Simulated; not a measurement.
# Stretching a chain: linear Os chain

Runs of a linear Os chain, by PBEsol; each point is a run of its own. Spin–orbit coupling is left out.

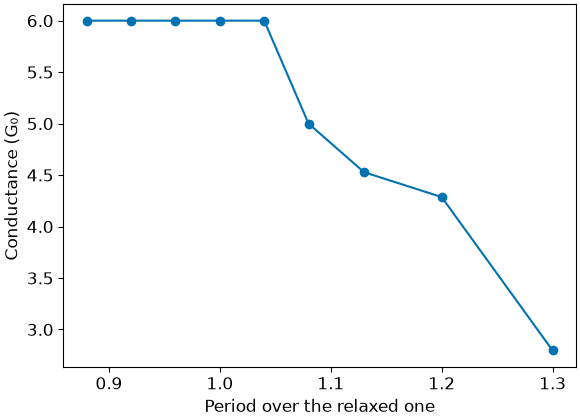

At the relaxed period the conductance is 6.00 G₀; squeezed to 0.88 of it the chain has 6.00 and drawn out to 1.30 it has 2.80. The sizes of the chain's magnetic moments add up to 0.0 μB a cell at 0.88 and 3.4 at 1.3. They change most between 1.04 and 1.08, from 0.0 to 1.6 μB, where the conductance goes from 6.00 to 5.00 G₀; runs started from other moments may change elsewhere. The atoms stay evenly spaced along the axis here, where a real chain might bend, pair up or break. The values count the open channels of a perfect chain, without contacts. Thermal smearing or an odd number of channels over both spins keeps some of them from being whole numbers.

| Period over the relaxed one | Conductance (G₀) |
| --- | --- |
| 0.88 | 6.00 |
| 0.92 | 6.00 |
| 0.96 | 6.00 |
| 1 | 6.00 |
| 1.04 | 6.00 |
| 1.08 | 5.00 |
| 1.13 | 4.53 |
| 1.2 | 4.29 |
| 1.3 | 2.80 |

Values given without a source come from calculations.

Measured cost of this study's runs, whether or not they are used above (SCF and transmission, PBEsol, spin-polarised, Os, 1 atom, cutoff 420 eV), all on 4 threads of Arm Neoverse V1, shared host:

| k-mesh | wall time |
| --- | --- |
| 1×1×41 | 26 s |
| 1×1×40 | 25 s |
| 1×1×38 | 22 s |
| 1×1×36 | 20 s |
| 1×1×35 | 24 s |
| 1×1×34 | 17 s |
| 1×1×32 | 26 s |
| 1×1×30 | 28 s |
| 1×1×28 | 16 s |
